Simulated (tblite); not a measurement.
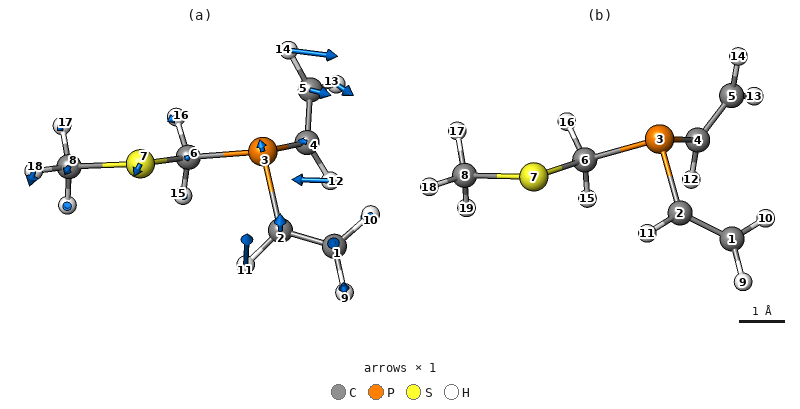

The structure of C$_{6}$H$_{11}$PS before (left) and after (right) a relaxation, at one scale. The blue arrows give the displacements, at their true length.

Style: ball-and-stick. Shown from a free direction.

These are results of GFN2-xTB geometry optimisation, gas phase in tblite 0.8.0, not measurements. 

**Describe what moved and what it gained.**

After 198 geometry steps the energy has fallen by 18.6 kJ/mol. The largest move after the best rigid fit is that of H11, 1.20 Å. By element the largest moves are H 1.20 Å, C 0.53 Å, S 0.33 Å, P 0.29 Å. Near-neighbour distances that change, for instance: P3–C6 1.821 → 1.870 Å, P3–C4 1.866 → 1.827 Å, C2–P3 1.852 → 1.820 Å, C2–H11 1.097 → 1.084 Å. Bond angles that change, for instance: P3–C2–H11 120.3° → 113.9°, P3–C6–S7 104.1° → 110.2°, C2–P3–C6 101.9° → 96.7°. Groups turn about P3–C4 by about 45°, C2–P3 by about 40°. The run took 1.3 s on 1 thread of Arm Neoverse V2, with other jobs on the host.
